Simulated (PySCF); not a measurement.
# Two runs on C7H6Cl

System: C7H6Cl, charge +1, SMILES Cl[CH+]c1ccccc1.
Method of run A: GIAO PBE0/pcSseg-1 NMR shielding, non-relativistic, gas phase (PySCF 2.14.0).

The geometry comes from this level: GFN2-xTB. Text and figures count atoms from 1; the logs count them from 0 in places.

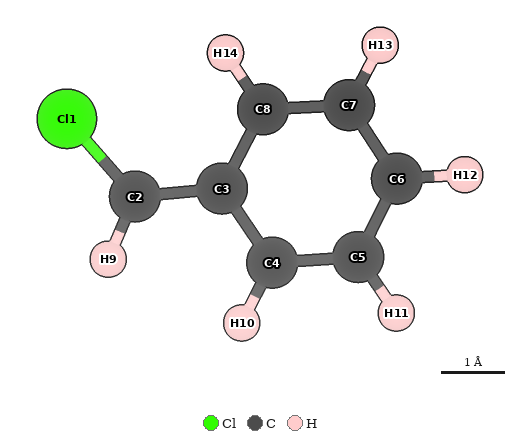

Figure 1. The structure as given in the input (ball-and-stick view, seen on its broad side; atoms are numbered from 1 in the order of the input).

### Input, run A
```
{"job": {"kind": "nmr", "xc": "PBE0", "basis": "pcSseg-1", "pop": false, "scf": {"guess": "sap"}}, "charge": 1, "multiplicity": 1}
Cl     3.140358    -1.538007     0.244950
C      2.251349    -0.227542    -0.202962
C      0.871759    -0.098249    -0.074782
C      0.253222     1.110094    -0.516484
C     -1.105690     1.270320    -0.405269
C     -1.887589     0.249803     0.141740
C     -1.304615    -0.942475     0.581468
C      0.051360    -1.123760     0.479296
H      2.810332     0.599556    -0.636761
H      0.866417     1.892574    -0.936937
H     -1.575331     2.183108    -0.738967
H     -2.956629     0.382616     0.225775
H     -1.926815    -1.718382     1.000967
H      0.511195    -2.040128     0.815800
```

The first line tells a small driver script what to run in PySCF; the rest is the geometry in Å.

Command:
```bash
OMP_NUM_THREADS=1 python <driver script> task.json out
```

Hardware: 1 CPU thread, shared host.

### Output (run A)
```
final grid: 122440 points
cycle   1  E = -598.4042474238  dE =  1.224e+02  |g| = 1.298e+01  |ddm| = 7.753e+01
cycle   2  E = -409.3483514713  dE =  1.891e+02  |g| = 1.963e+01  |ddm| = 7.908e+01
cycle   3  E = -683.1192487642  dE = -2.738e+02  |g| = 1.040e+01  |ddm| = 1.534e+01
cycle   4  E = -712.7829721302  dE = -2.966e+01  |g| = 6.725e+00  |ddm| = 1.826e+01
cycle   5  E = -710.4994620450  dE =  2.284e+00  |g| = 6.095e+00  |ddm| = 2.671e+01
cycle   6  E = -724.3800830635  dE = -1.388e+01  |g| = 3.565e+00  |ddm| = 2.333e+01
cycle   7  E = -728.5464222610  dE = -4.166e+00  |g| = 2.069e+00  |ddm| = 5.567e+00
cycle   8  E = -729.5086788481  dE = -9.623e-01  |g| = 8.689e-01  |ddm| = 3.976e+00
cycle   9  E = -729.6799331523  dE = -1.713e-01  |g| = 3.553e-01  |ddm| = 1.146e+00
cycle  10  E = -729.7145447358  dE = -3.461e-02  |g| = 1.524e-01  |ddm| = 4.804e-01
cycle  11  E = -729.7202473047  dE = -5.703e-03  |g| = 5.718e-02  |ddm| = 1.941e-01
cycle  12  E = -729.7211469059  dE = -8.996e-04  |g| = 2.185e-02  |ddm| = 8.096e-02
cycle  13  E = -729.7212602723  dE = -1.134e-04  |g| = 7.128e-03  |ddm| = 2.045e-02
cycle  14  E = -729.7212749364  dE = -1.466e-05  |g| = 3.004e-03  |ddm| = 8.105e-03
cycle  15  E = -729.7212775865  dE = -2.650e-06  |g| = 7.990e-04  |ddm| = 3.920e-03
cycle  16  E = -729.7212777588  dE = -1.723e-07  |g| = 2.525e-04  |ddm| = 1.300e-03
cycle  17  E = -729.7212777775  dE = -1.873e-08  |g| = 6.444e-05  |ddm| = 2.882e-04
cycle  18  E = -729.7212777783  dE = -7.810e-10  |g| = 1.931e-05  |ddm| = 6.699e-05
converged SCF energy = -729.7212777783

GIAO shielding tensors (ppm)
atom      isotropic    diamagn.    paramagn.     s11        s22        s33       span
  0 Cl     406.062    1144.894    -738.832     83.336    261.397    873.452    790.115
  1 C      -36.296     248.396    -284.692   -136.180    -92.929    120.220    256.400
  2 C       40.688     261.443    -220.755    -45.504     -7.902    175.471    220.975
  3 C       28.952     250.817    -221.865    -72.133     -6.348    165.336    237.469
  4 C       46.239     252.967    -206.728    -61.067     20.430    179.353    240.421
  5 C       15.279     253.823    -238.544   -101.779    -28.726    176.342    278.121
  6 C       45.387     252.883    -207.496    -63.222     19.317    180.068    243.290
  7 C       37.905     249.902    -211.997    -74.023      8.281    179.455    253.478
  8 H       21.786      27.466      -5.680     18.361     19.397     27.599      9.238
  9 H       23.151      31.015      -7.863     20.387     21.907     27.160      6.773
 10 H       23.121      28.746      -5.625     20.132     23.051     26.181      6.049
 11 H       22.378      28.523      -6.145     20.149     20.827     26.158      6.009
 12 H       23.087      28.695      -5.609     19.918     22.835     26.507      6.588
 13 H       22.486      30.428      -7.942     18.184     20.814     28.460     10.276
```

The input of run B differs as follows (lines with − go, lines with + come):
```diff
-"basis": "pcSseg-1"
-"pop": false
+"basis": "6-311G**"
+"pop": true
```

What does this change do to the results?

The total energy of run B is 79.6 kcal/mol lower, which measures the change of settings and not a stability. The HOMO goes from −12.77 to −12.69 eV. The LUMO goes from −8.83 to −8.74 eV. Of all shieldings, the largest change is that of Cl1, by +32.8 ppm. The SCF takes 20 iterations against 18. The basis functions go from 173 to 188.

### Output (run B)
```
final grid: 122440 points
cycle   1  E = -583.3095542227  dE =  1.376e+02  |g| = 1.563e+01  |ddm| = 9.767e+01
cycle   2  E = -399.4445170675  dE =  1.839e+02  |g| = 1.948e+01  |ddm| = 9.863e+01
cycle   3  E = -665.6121555661  dE = -2.662e+02  |g| = 1.409e+01  |ddm| = 2.473e+01
cycle   4  E = -696.0768803905  dE = -3.046e+01  |g| = 9.322e+00  |ddm| = 7.371e+01
cycle   5  E = -700.0018228696  dE = -3.925e+00  |g| = 8.037e+00  |ddm| = 7.512e+01
cycle   6  E = -721.9393864380  dE = -2.194e+01  |g| = 3.991e+00  |ddm| = 2.035e+01
cycle   7  E = -726.1757938689  dE = -4.236e+00  |g| = 2.778e+00  |ddm| = 9.107e+00
cycle   8  E = -729.5078878683  dE = -3.332e+00  |g| = 1.077e+00  |ddm| = 7.881e+00
cycle   9  E = -729.5863645784  dE = -7.848e-02  |g| = 9.526e-01  |ddm| = 2.077e+00
cycle  10  E = -729.8443467809  dE = -2.580e-01  |g| = 1.130e-01  |ddm| = 1.297e+00
cycle  11  E = -729.8450992756  dE = -7.525e-04  |g| = 1.037e-01  |ddm| = 1.582e-01
cycle  12  E = -729.8479967616  dE = -2.897e-03  |g| = 1.505e-02  |ddm| = 8.851e-02
cycle  13  E = -729.8480490383  dE = -5.228e-05  |g| = 9.060e-03  |ddm| = 2.871e-02
cycle  14  E = -729.8480685874  dE = -1.955e-05  |g| = 3.109e-03  |ddm| = 6.598e-03
cycle  15  E = -729.8480710956  dE = -2.508e-06  |g| = 1.452e-03  |ddm| = 4.292e-03
cycle  16  E = -729.8480714166  dE = -3.210e-07  |g| = 1.139e-03  |ddm| = 2.961e-03
cycle  17  E = -729.8480718257  dE = -4.090e-07  |g| = 1.128e-04  |ddm| = 1.021e-03
cycle  18  E = -729.8480718272  dE = -1.517e-09  |g| = 8.697e-05  |ddm| = 2.001e-04
cycle  19  E = -729.8480718292  dE = -2.035e-09  |g| = 1.619e-05  |ddm| = 1.085e-04
cycle  20  E = -729.8480718293  dE = -7.299e-11  |g| = 3.250e-06  |ddm| = 1.743e-05
converged SCF energy = -729.8480718293

GIAO shielding tensors (ppm)
atom      isotropic    diamagn.    paramagn.     s11        s22        s33       span
  0 Cl     438.865    1144.170    -705.305    118.315    311.407    886.874    768.559
  1 C      -28.745     251.695    -280.440   -126.812    -82.405    122.983    249.795
  2 C       44.941     262.382    -217.441    -40.414     -2.918    178.156    218.570
  3 C       34.126     253.406    -219.280    -65.588      0.168    167.797    233.385
  4 C       51.114     252.801    -201.688    -54.660     26.498    181.503    236.163
  5 C       20.872     253.571    -232.699    -94.752    -21.271    178.639    273.391
  6 C       50.303     252.782    -202.480    -56.879     25.434    182.352    239.231
  7 C       43.059     252.600    -209.541    -67.242     14.700    181.719    248.961
  8 H       22.009      27.090      -5.082     18.881     19.220     27.925      9.043
  9 H       23.438      30.944      -7.506     20.901     21.822     27.591      6.690
 10 H       23.503      29.001      -5.498     20.600     23.102     26.807      6.207
 11 H       22.701      28.605      -5.904     20.564     20.790     26.750      6.186
 12 H       23.474      29.013      -5.538     20.403     22.914     27.106      6.703
 13 H       22.821      30.868      -8.047     18.768     20.762     28.933     10.165
```

### The two runs side by side

| quantity | run A | run B |
| --- | --- | --- |
| outcome | converged | converged |
| total energy (hartree) | −729.721278 | −729.848072 |
| HOMO (eV) | −12.77 | −12.69 |
| LUMO (eV) | −8.83 | −8.74 |
| shielding of Cl1 (ppm) | 406.1 | 438.9 |
| shielding of C2 (ppm) | −36.3 | −28.7 |
| shielding of C4 (ppm) | 29.0 | 34.1 |
| shielding of C5 (ppm) | 46.2 | 51.1 |
| shielding of C6 (ppm) | 15.3 | 20.9 |
| shielding of C7 (ppm) | 45.4 | 50.3 |
| shielding of C8 (ppm) | 37.9 | 43.1 |
| SCF iterations | 18 | 20 |
| basis functions | 173 | 188 |
| wall time (shared host) | 79 s | 98 s |
